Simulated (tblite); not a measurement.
# Geometry relaxation of C7H12FP

The run: geometry relaxation of C7H12FP. Method and program: GFN2-xTB geometry optimisation, gas phase (tblite 0.8.0).

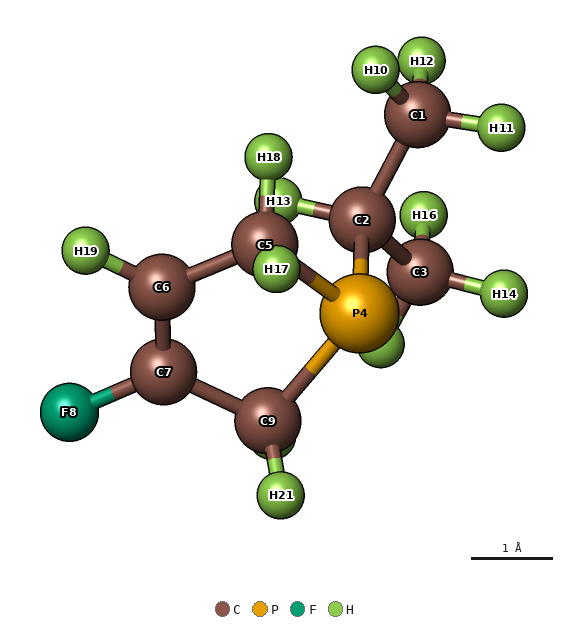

**Figure 1.** The starting structure (ball-and-stick view, seen at a tilt; atoms are numbered from 1 in the order of the input).

**Results in brief**

```tsv
quantity	value
outcome	converged
total energy	−771.2049 eV
hardware	1 CPU thread, shared host
peak memory	0.18 GiB
```

**Input**
```
{"job": {"kind": "relax", "xc": "GFN2-xTB", "basis": "xTB"}, "charge": 0, "multiplicity": 1}
C     -1.950300     1.231700    -0.030100
C     -1.076100     0.004500     0.152200
C     -1.931900    -1.256600     0.015600
P      0.327000    -0.003600    -1.088000
C      1.353400     1.391300    -0.495300
C      2.172300     0.699400     0.513800
C      2.185400    -0.629600     0.530500
F      2.938900    -1.281900     1.450600
C      1.378000    -1.386100    -0.451300
H     -1.415800     2.164900     0.147500
H     -2.384500     1.276700    -1.041500
H     -2.798100     1.217000     0.681600
H     -0.666200     0.021200     1.187900
H     -2.359200    -1.337000    -0.998700
H     -1.383700    -2.161600     0.216800
H     -2.779200    -1.226000     0.733500
H      1.993400     1.791000    -1.295500
H      0.781300     2.208300    -0.067700
H      2.772200     1.274600     1.224300
H      0.821900    -2.194200     0.021900
H      2.012400    -1.786800    -1.232000
```

The first line tells a small driver script what to run in tblite; the rest is the geometry in Å.

Run as:
```bash
OMP_NUM_THREADS=1 python <driver script> task.json out
```

**What the program printed**
```
step      E/eV     max force
  0    -770.90044    2.963
  1    -771.07020    1.516
  2    -771.13386    0.592
  3    -771.15437    0.444
  4    -771.17026    0.464
  5    -771.18082    0.337
  6    -771.18944    0.233
  7    -771.19465    0.220
  8    -771.19920    0.137
  9    -771.20117    0.084
 10    -771.20226    0.082
 11    -771.20277    0.058
 12    -771.20296    0.028
 13    -771.20306    0.026
 14    -771.20318    0.029
 15    -771.20330    0.034
 16    -771.20338    0.024
 17    -771.20343    0.013
 18    -771.20348    0.019
 19    -771.20354    0.023
 20    -771.20361    0.026
 21    -771.20367    0.017
 22    -771.20371    0.017
 23    -771.20376    0.021
 24    -771.20384    0.029
 25    -771.20393    0.029
 26    -771.20401    0.019
 27    -771.20408    0.020
 28    -771.20416    0.022
 29    -771.20426    0.031
 30    -771.20434    0.025
 31    -771.20441    0.020
 32    -771.20445    0.022
 33    -771.20451    0.022
 34    -771.20456    0.022
 35    -771.20460    0.015
 36    -771.20464    0.013
 37    -771.20468    0.014
 38    -771.20472    0.018
 39    -771.20475    0.012
 40    -771.20478    0.012
 41    -771.20481    0.015
 42    -771.20485    0.023
 43    -771.20488    0.021
 44    -771.20491    0.011
 45    -771.20493    0.009
```

**Trajectory as extended XYZ (Å, eV, eV/Å), 11 of the 46 frames kept, from step=0 to step=45**
```
21
Properties=species:S:1:pos:R:3:forces:R:3 step=0 energy=-770.90044
C    -1.9503    1.2317   -0.0301   -0.7060   0.3740  -0.0770
C    -1.0761    0.0045    0.1522    0.1060  -0.2410   0.8730
C    -1.9319   -1.2566    0.0156   -0.7810   0.2000  -0.1580
P     0.3270   -0.0036   -1.0880   -1.9610  -0.3650  -2.1910
C     1.3534    1.3913   -0.4953    0.4670  -0.1600   0.1720
C     2.1723    0.6994    0.5138    1.1340   0.0020   1.2480
C     2.1854   -0.6296    0.5305    0.5210   0.7540   0.6500
F     2.9389   -1.2819    1.4506   -0.0980  -0.2040  -0.1910
C     1.3780   -1.3861   -0.4513    0.1650   0.3520   0.6880
H    -1.4158    2.1649    0.1475    0.0630  -0.0970  -0.0610
H    -2.3845    1.2767   -1.0415    0.2480  -0.0930   0.3090
H    -2.7981    1.2170    0.6816    0.4110  -0.0940  -0.2930
H    -0.6662    0.0212    1.1879   -0.0010   0.0180  -0.3510
H    -2.3592   -1.3370   -0.9987    0.2060   0.1000   0.3920
H    -1.3837   -2.1616    0.2168    0.2550  -0.2220   0.0400
H    -2.7792   -1.2260    0.7335    0.4860   0.0660  -0.4100
H     1.9934    1.7910   -1.2955   -0.2110  -0.0370   0.0200
H     0.7813    2.2083   -0.0677   -0.1460   0.1040  -0.0310
H     2.7722    1.2746    1.2243   -0.1510  -0.2190  -0.2290
H     0.8219   -2.1942    0.0219   -0.0780  -0.0410  -0.1040
H     2.0124   -1.7868   -1.2320    0.0720  -0.1980  -0.2960
21
Properties=species:S:1:pos:R:3:forces:R:3 step=4 energy=-771.17026
C    -1.9627    1.2390   -0.0266   -0.0450  -0.0080   0.0110
C    -1.0919    0.0006    0.1645    0.1470  -0.0130  -0.0570
C    -1.9426   -1.2571    0.0175   -0.0610   0.0100   0.0110
P     0.2450   -0.0202   -1.1761    0.2910   0.0450   0.3580
C     1.3570    1.3613   -0.4886   -0.0890  -0.1260  -0.0520
C     2.2080    0.7140    0.5488   -0.0070  -0.1910   0.0270
C     2.2057   -0.6089    0.5593   -0.0350   0.1870  -0.0160
F     2.9409   -1.3123    1.4480   -0.0470  -0.1590  -0.0840
C     1.3790   -1.3514   -0.4372   -0.1110   0.1130  -0.0560
H    -1.4107    2.1604    0.1428    0.0410  -0.0200  -0.0050
H    -2.3727    1.2689   -1.0342    0.0080  -0.0290  -0.0280
H    -2.7915    1.2133    0.6764   -0.0690   0.0280   0.0410
H    -0.6530    0.0221    1.1741    0.1110   0.0010  -0.2030
H    -2.3521   -1.3275   -0.9881   -0.0050   0.0280  -0.0300
H    -1.3757   -2.1626    0.2156    0.0540  -0.0030   0.0040
H    -2.7699   -1.2224    0.7214   -0.0830  -0.0300   0.0430
H     1.9780    1.7827   -1.2909   -0.0910  -0.1490   0.0130
H     0.7801    2.1965   -0.0772   -0.0440  -0.1760  -0.0660
H     2.7915    1.2904    1.2423    0.0640   0.1440   0.0310
H     0.8239   -2.1830    0.0135    0.0300   0.2050  -0.0310
H     2.0047   -1.7868   -1.2295   -0.0560   0.1400   0.0890
21
Properties=species:S:1:pos:R:3:forces:R:3 step=9 energy=-771.20117
C    -1.9658    1.2365   -0.0251    0.0250  -0.0100  -0.0110
C    -1.0899   -0.0009    0.1567   -0.0040   0.0060   0.0090
C    -1.9467   -1.2569    0.0194    0.0250   0.0050  -0.0080
P     0.2541   -0.0167   -1.1651   -0.0380   0.0090  -0.0680
C     1.3570    1.3403   -0.4791   -0.0400   0.0560  -0.0220
C     2.2186    0.7174    0.5668   -0.0170  -0.0040  -0.0050
C     2.2089   -0.6018    0.5697    0.0030  -0.0280   0.0130
F     2.9305   -1.3497    1.4280    0.0440  -0.0610   0.0370
C     1.3746   -1.3245   -0.4313   -0.0260  -0.0450  -0.0240
H    -1.4052    2.1538    0.1405   -0.0070   0.0050  -0.0010
H    -2.3699    1.2619   -1.0356   -0.0250   0.0020   0.0000
H    -2.7970    1.2170    0.6788    0.0230   0.0020  -0.0150
H    -0.6219    0.0223    1.1472    0.0370  -0.0040   0.0350
H    -2.3524   -1.3210   -0.9889   -0.0180  -0.0140   0.0030
H    -1.3701   -2.1586    0.2148   -0.0230  -0.0020  -0.0070
H    -2.7776   -1.2268    0.7233    0.0260  -0.0070  -0.0090
H     1.9619    1.7500   -1.2940    0.0490  -0.0320  -0.0190
H     0.7633    2.1657   -0.0878   -0.0490   0.0410   0.0400
H     2.8018    1.3163    1.2435    0.0280   0.0460   0.0130
H     0.8188   -2.1494    0.0140   -0.0560  -0.0110   0.0610
H     1.9980   -1.7580   -1.2199    0.0450   0.0470  -0.0210
21
Properties=species:S:1:pos:R:3:forces:R:3 step=14 energy=-771.20318
C    -1.9639    1.2360   -0.0262    0.0030   0.0000   0.0000
C    -1.0874   -0.0009    0.1564   -0.0150  -0.0020   0.0000
C    -1.9450   -1.2565    0.0185    0.0020  -0.0050   0.0000
P     0.2526   -0.0158   -1.1681   -0.0050   0.0000  -0.0150
C     1.3535    1.3422   -0.4790    0.0190   0.0020   0.0220
C     2.2167    0.7167    0.5684   -0.0110   0.0030   0.0060
C     2.2081   -0.6036    0.5720   -0.0100   0.0040   0.0050
F     2.9324   -1.3567    1.4270   -0.0080   0.0120  -0.0180
C     1.3716   -1.3253   -0.4313    0.0110   0.0030   0.0180
H    -1.4053    2.1545    0.1393   -0.0010   0.0020  -0.0110
H    -2.3725    1.2611   -1.0354    0.0010  -0.0040   0.0050
H    -2.7945    1.2173    0.6779    0.0120  -0.0040   0.0040
H    -0.6156    0.0217    1.1467    0.0050  -0.0020  -0.0060
H    -2.3545   -1.3219   -0.9884   -0.0010   0.0020   0.0050
H    -1.3717   -2.1600    0.2133   -0.0010  -0.0050  -0.0090
H    -2.7747   -1.2275    0.7233    0.0130   0.0050   0.0050
H     1.9658    1.7440   -1.2937    0.0000  -0.0010   0.0170
H     0.7582    2.1678   -0.0853    0.0100   0.0000  -0.0090
H     2.8031    1.3209    1.2411   -0.0130  -0.0110  -0.0210
H     0.8124   -2.1468    0.0194   -0.0060   0.0010  -0.0080
H     2.0018   -1.7502   -1.2200   -0.0060   0.0000   0.0110
21
Properties=species:S:1:pos:R:3:forces:R:3 step=18 energy=-771.20348
C    -1.9628    1.2358   -0.0265   -0.0040  -0.0040   0.0000
C    -1.0869   -0.0014    0.1553    0.0100  -0.0010  -0.0060
C    -1.9439   -1.2572    0.0183   -0.0030   0.0020   0.0000
P     0.2522   -0.0155   -1.1699    0.0070   0.0070   0.0060
C     1.3527    1.3420   -0.4774   -0.0050   0.0040  -0.0100
C     2.2134    0.7164    0.5698    0.0010   0.0010   0.0060
C     2.2051   -0.6034    0.5733   -0.0020   0.0000   0.0020
F     2.9327   -1.3565    1.4244    0.0040  -0.0030   0.0070
C     1.3700   -1.3245   -0.4298   -0.0100  -0.0020  -0.0090
H    -1.4051    2.1555    0.1363    0.0040  -0.0080  -0.0060
H    -2.3736    1.2598   -1.0346   -0.0040  -0.0050  -0.0020
H    -2.7916    1.2166    0.6793    0.0010   0.0030   0.0110
H    -0.6132    0.0210    1.1447    0.0010  -0.0010  -0.0060
H    -2.3559   -1.3217   -0.9875   -0.0060   0.0030  -0.0010
H    -1.3719   -2.1622    0.2107    0.0050   0.0040  -0.0050
H    -2.7714   -1.2269    0.7252    0.0000  -0.0040   0.0100
H     1.9682    1.7427   -1.2895    0.0080   0.0050  -0.0080
H     0.7593    2.1696   -0.0861   -0.0070   0.0050  -0.0010
H     2.8023    1.3211    1.2379    0.0070   0.0080   0.0160
H     0.8096   -2.1459    0.0191   -0.0060  -0.0040  -0.0060
H     2.0019   -1.7484   -1.2172    0.0000  -0.0120   0.0010
21
Properties=species:S:1:pos:R:3:forces:R:3 step=22 energy=-771.20371
C    -1.9629    1.2344   -0.0268    0.0030   0.0020  -0.0010
C    -1.0858   -0.0019    0.1530    0.0000   0.0020   0.0010
C    -1.9438   -1.2574    0.0182    0.0050   0.0020  -0.0020
P     0.2535   -0.0133   -1.1715    0.0000  -0.0080  -0.0040
C     1.3529    1.3439   -0.4770    0.0030  -0.0020   0.0020
C     2.2109    0.7172    0.5728    0.0070   0.0000  -0.0090
C     2.2020   -0.6030    0.5751    0.0070   0.0010  -0.0040
F     2.9331   -1.3562    1.4236   -0.0110   0.0010   0.0040
C     1.3676   -1.3244   -0.4297    0.0100   0.0020   0.0030
H    -1.4038    2.1538    0.1316    0.0040   0.0020  -0.0020
H    -2.3761    1.2569   -1.0340   -0.0150  -0.0060   0.0060
H    -2.7881    1.2167    0.6836    0.0030   0.0030  -0.0040
H    -0.6106    0.0202    1.1415    0.0020   0.0000   0.0030
H    -2.3590   -1.3204   -0.9865   -0.0120   0.0020   0.0060
H    -1.3707   -2.1624    0.2067    0.0020   0.0010  -0.0030
H    -2.7678   -1.2274    0.7296    0.0060  -0.0050  -0.0050
H     1.9718    1.7432   -1.2878   -0.0030   0.0010   0.0040
H     0.7586    2.1722   -0.0880    0.0020  -0.0010  -0.0040
H     2.8026    1.3222    1.2393   -0.0110  -0.0110   0.0070
H     0.8053   -2.1463    0.0166   -0.0030   0.0130   0.0020
H     2.0013   -1.7509   -1.2144    0.0000   0.0010  -0.0010
21
Properties=species:S:1:pos:R:3:forces:R:3 step=27 energy=-771.20408
C    -1.9619    1.2330   -0.0277   -0.0020   0.0000   0.0030
C    -1.0834   -0.0022    0.1497    0.0030  -0.0030  -0.0030
C    -1.9417   -1.2574    0.0172   -0.0050  -0.0050   0.0030
P     0.2565   -0.0119   -1.1753   -0.0030   0.0090   0.0020
C     1.3541    1.3457   -0.4769    0.0010  -0.0060  -0.0090
C     2.2095    0.7180    0.5741   -0.0090  -0.0070   0.0080
C     2.2003   -0.6022    0.5757   -0.0030  -0.0060  -0.0010
F     2.9286   -1.3558    1.4259   -0.0030  -0.0020   0.0100
C     1.3674   -1.3232   -0.4300   -0.0060   0.0010  -0.0130
H    -1.3999    2.1520    0.1221   -0.0080   0.0070  -0.0130
H    -2.3873    1.2495   -1.0299    0.0050   0.0050   0.0000
H    -2.7808    1.2186    0.6896    0.0030   0.0040   0.0120
H    -0.6056    0.0194    1.1373   -0.0050   0.0030  -0.0040
H    -2.3697   -1.3169   -0.9822    0.0080   0.0020  -0.0040
H    -1.3672   -2.1628    0.1980    0.0030  -0.0070  -0.0120
H    -2.7590   -1.2310    0.7360   -0.0010   0.0010   0.0140
H     1.9763    1.7449   -1.2847    0.0000   0.0020  -0.0120
H     0.7583    2.1751   -0.0923    0.0060  -0.0090   0.0100
H     2.7980    1.3196    1.2460   -0.0030   0.0060   0.0020
H     0.7972   -2.1407    0.0144    0.0120   0.0040   0.0160
H     2.0013   -1.7549   -1.2112    0.0060   0.0020  -0.0080
21
Properties=species:S:1:pos:R:3:forces:R:3 step=32 energy=-771.20445
C    -1.9616    1.2321   -0.0280   -0.0010   0.0030  -0.0020
C    -1.0813   -0.0027    0.1459   -0.0100   0.0050   0.0050
C    -1.9403   -1.2582    0.0169    0.0050   0.0040  -0.0030
P     0.2583   -0.0094   -1.1794    0.0010  -0.0090  -0.0040
C     1.3563    1.3460   -0.4785    0.0010   0.0040   0.0070
C     2.2062    0.7173    0.5767    0.0060   0.0070  -0.0070
C     2.1982   -0.6027    0.5759    0.0000   0.0050   0.0030
F     2.9213   -1.3564    1.4308   -0.0100  -0.0040  -0.0040
C     1.3672   -1.3219   -0.4328    0.0070  -0.0040   0.0120
H    -1.3989    2.1529    0.1083   -0.0020   0.0000  -0.0020
H    -2.3977    1.2436   -1.0256   -0.0040  -0.0010   0.0000
H    -2.7718    1.2219    0.6994    0.0060   0.0030   0.0020
H    -0.6021    0.0196    1.1326    0.0030   0.0010   0.0040
H    -2.3782   -1.3127   -0.9785   -0.0010   0.0030   0.0030
H    -1.3633   -2.1650    0.1851   -0.0040   0.0050  -0.0030
H    -2.7492   -1.2349    0.7460    0.0110  -0.0050  -0.0050
H     1.9802    1.7464   -1.2850   -0.0030  -0.0090   0.0040
H     0.7604    2.1747   -0.0931    0.0000   0.0020   0.0030
H     2.7909    1.3181    1.2530   -0.0060   0.0050  -0.0040
H     0.7941   -2.1341    0.0171    0.0100  -0.0180  -0.0070
H     2.0023   -1.7578   -1.2110   -0.0090   0.0030  -0.0010
21
Properties=species:S:1:pos:R:3:forces:R:3 step=36 energy=-771.20464
C    -1.9619    1.2323   -0.0287    0.0040   0.0010   0.0010
C    -1.0804   -0.0017    0.1444    0.0030  -0.0030   0.0010
C    -1.9385   -1.2576    0.0161   -0.0030  -0.0040  -0.0010
P     0.2594   -0.0100   -1.1809   -0.0040   0.0070   0.0070
C     1.3567    1.3464   -0.4787   -0.0010  -0.0050   0.0000
C     2.2057    0.7179    0.5770   -0.0030  -0.0070   0.0070
C     2.1968   -0.6021    0.5767    0.0000  -0.0070   0.0010
F     2.9152   -1.3579    1.4332    0.0050   0.0020   0.0080
C     1.3674   -1.3220   -0.4324   -0.0070  -0.0020  -0.0050
H    -1.3988    2.1537    0.1000    0.0040   0.0030  -0.0010
H    -2.4044    1.2400   -1.0235   -0.0080  -0.0040   0.0070
H    -2.7659    1.2247    0.7057   -0.0010   0.0020  -0.0070
H    -0.5999    0.0203    1.1306   -0.0010   0.0050   0.0000
H    -2.3829   -1.3095   -0.9764   -0.0050   0.0080  -0.0030
H    -1.3614   -2.1653    0.1770    0.0130   0.0020  -0.0010
H    -2.7419   -1.2383    0.7508   -0.0060   0.0010   0.0010
H     1.9819    1.7452   -1.2846   -0.0050   0.0020  -0.0010
H     0.7614    2.1753   -0.0924    0.0000  -0.0010  -0.0070
H     2.7860    1.3195    1.2561    0.0040   0.0040  -0.0040
H     0.7956   -2.1355    0.0170    0.0040  -0.0100  -0.0020
H     2.0010   -1.7584   -1.2113    0.0060   0.0070   0.0000
21
Properties=species:S:1:pos:R:3:forces:R:3 step=40 energy=-771.20478
C    -1.9614    1.2327   -0.0289   -0.0060   0.0000   0.0020
C    -1.0799   -0.0013    0.1438   -0.0020   0.0050   0.0020
C    -1.9376   -1.2576    0.0155    0.0010   0.0070   0.0030
P     0.2593   -0.0097   -1.1809    0.0000  -0.0110  -0.0010
C     1.3569    1.3455   -0.4784   -0.0020  -0.0010  -0.0030
C     2.2046    0.7171    0.5784   -0.0050   0.0010  -0.0010
C     2.1956   -0.6030    0.5778   -0.0040   0.0010   0.0080
F     2.9116   -1.3587    1.4367    0.0030   0.0020   0.0010
C     1.3668   -1.3228   -0.4324    0.0080   0.0000   0.0030
H    -1.3978    2.1549    0.0936    0.0010  -0.0050  -0.0040
H    -2.4110    1.2367   -1.0205    0.0030   0.0000  -0.0030
H    -2.7620    1.2275    0.7088   -0.0040   0.0040   0.0070
H    -0.5986    0.0220    1.1296   -0.0030  -0.0010   0.0020
H    -2.3870   -1.3054   -0.9752    0.0030   0.0000   0.0040
H    -1.3573   -2.1645    0.1707   -0.0030   0.0060  -0.0050
H    -2.7376   -1.2410    0.7540   -0.0020  -0.0040  -0.0010
H     1.9818    1.7443   -1.2846    0.0030  -0.0020   0.0000
H     0.7620    2.1753   -0.0935   -0.0030  -0.0010  -0.0020
H     2.7833    1.3210    1.2571    0.0040  -0.0110  -0.0020
H     0.7981   -2.1393    0.0160   -0.0010   0.0040  -0.0060
H     2.0015   -1.7567   -1.2118    0.0080   0.0070  -0.0020
21
Properties=species:S:1:pos:R:3:forces:R:3 step=45 energy=-771.20493
C    -1.9625    1.2334   -0.0287    0.0020   0.0000  -0.0010
C    -1.0803    0.0002    0.1441    0.0020  -0.0030   0.0010
C    -1.9369   -1.2561    0.0156   -0.0020  -0.0040  -0.0010
P     0.2592   -0.0117   -1.1810   -0.0030   0.0050   0.0040
C     1.3564    1.3441   -0.4792    0.0000  -0.0010   0.0000
C     2.2021    0.7162    0.5796    0.0050   0.0010  -0.0010
C     2.1930   -0.6039    0.5810    0.0010   0.0010  -0.0050
F     2.9088   -1.3586    1.4411   -0.0020   0.0030   0.0000
C     1.3681   -1.3236   -0.4321   -0.0040   0.0020  -0.0040
H    -1.3965    2.1550    0.0856   -0.0040   0.0050   0.0000
H    -2.4174    1.2329   -1.0179    0.0000   0.0010   0.0000
H    -2.7586    1.2322    0.7142    0.0030   0.0040  -0.0010
H    -0.5984    0.0236    1.1296   -0.0030   0.0000   0.0020
H    -2.3906   -1.3005   -0.9730   -0.0020   0.0010  -0.0040
H    -1.3534   -2.1620    0.1625   -0.0030  -0.0060   0.0040
H    -2.7337   -1.2453    0.7576    0.0000  -0.0010   0.0040
H     1.9827    1.7423   -1.2846    0.0040  -0.0050   0.0000
H     0.7613    2.1745   -0.0959   -0.0030  -0.0030  -0.0020
H     2.7821    1.3192    1.2575    0.0020   0.0010   0.0050
H     0.8005   -2.1427    0.0123    0.0000  -0.0020  -0.0060
H     2.0053   -1.7521   -1.2127    0.0070   0.0020   0.0050
```

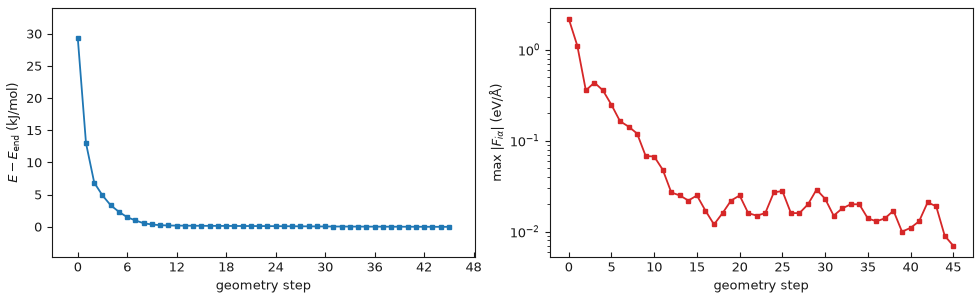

**Figure 2.** Progress of the relaxation, step by step (steps are counted from 0).

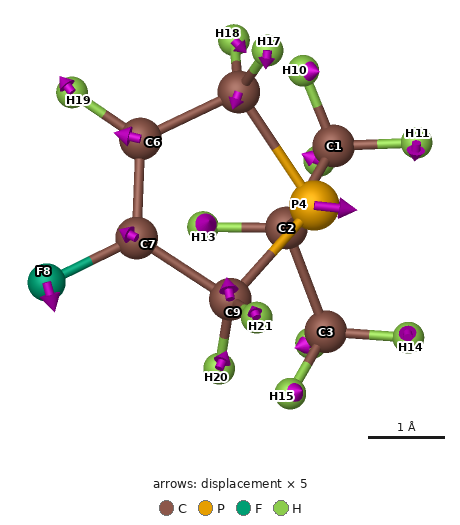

**Figure 3.** The starting structure with the displacements as pink arrows, magnified 5 times (ball-and-stick view, seen at a tilt). The two geometries are laid on each other by the best rigid fit. The energy falls by 29.4 kJ/mol in 45 geometry steps. The largest force component goes from 2.2 to 0.007 eV/Å. The largest move after the best rigid fit is that of P4, 0.12 Å. Largest moves by element: P 0.12 Å, H 0.09 Å, F 0.08 Å, C 0.07 Å. Distances before and after: P4–C5 1.830 → 1.880 Å, P4–C9 1.850 → 1.874 Å, C5–C6 1.472 → 1.493 Å, C1–H12 1.107 → 1.089 Å. Among the angles that change: C5–P4–C9 98.0° → 90.6°, P4–C5–C6 100.1° → 107.0°, P4–C9–C7 99.0° → 105.1°. (Atoms are counted from 1 in the order of the input.)

The GFN2-xTB geometry optimisation behind this (21 atoms in its input) needed 0.36 s on one thread of Arm Neoverse V1. The machine was shared with other jobs, which can slow a run.
